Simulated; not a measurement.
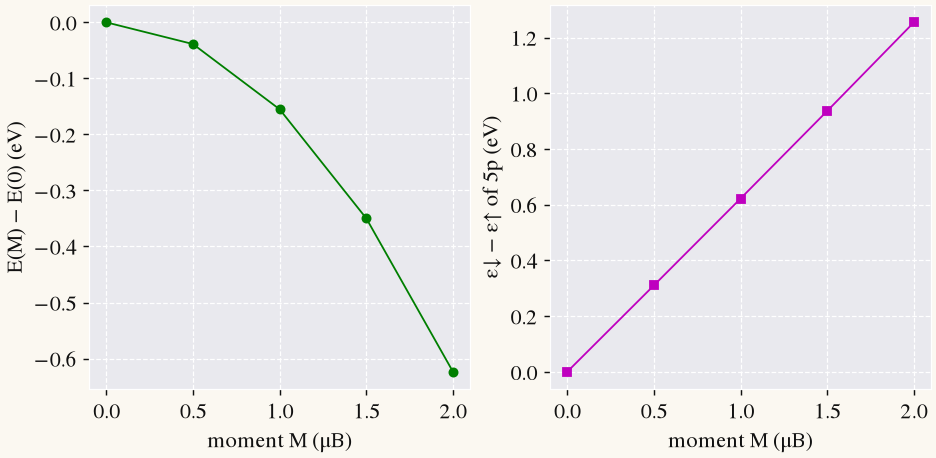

For Te in [Kr] 4d10 5s2 5p4, the spin moment of the 5p shell is fixed at a series of values. Method: non-relativistic Kohn-Sham, PBE, spin-polarised, spherical densities, point nucleus; computed with the in-house radial solver. The plot shows the energy and the exchange splitting.

What is the spin-polarisation energy, and which exchange integral follows?

Answer. The energy falls with the moment, to −0.624 eV at M = 2 μB, the largest moment run, in line with Hund's first rule (at fractional spins the functional's fractional-spin error adds to the fall). A fit E = −I M²/4 gives an exchange integral I of about 0.62 eV, and the exchange splitting grows nearly in proportion to M, to 1.25 eV (0.63 eV per μB).

Timing: 5 timed runs behind this took 0.19 to 0.2 s of wall time each (median 0.19 s), on one thread (processor not recorded).
